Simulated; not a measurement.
# A vibronic line shape

A model of a colour centre with displaced harmonic modes; the modes are chosen for illustration and stand for no material. The left panel shows one vibration and how strongly an electronic transition excites it, the right one the spectrum that follows at 400 K. The transition without any vibration lies at 5.937 eV (dashed).

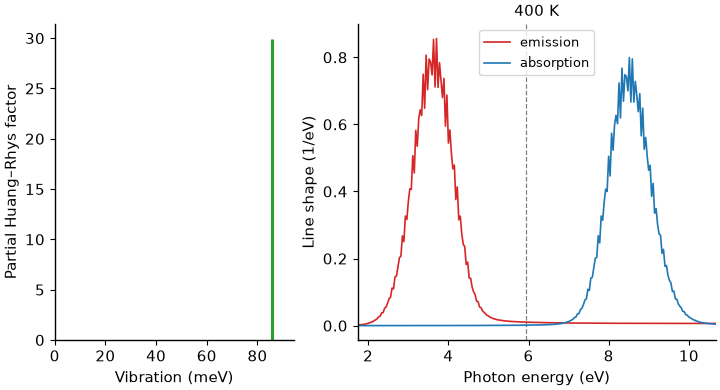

The Huang–Rhys factor is 29.90, the mean number of quanta that the transition leaves behind at low temperature, and the relaxation energy 2.56 eV. At absolute zero the zero-phonon line has a share exp(−29.90) = 1.0 × 10⁻¹³ of the line shape, before the factor of the photon energy that emission and absorption add, so the spectrum is all sideband. Emission peaks at 3.706 eV and absorption at 8.516 eV, on either side of the zero-phonon line.

Unless a measurement is named, the values are calculated.

Measured cost: 0.49 s on 1 thread of Arm Neoverse N1, shared host (sum-sidebands (post-processing)).
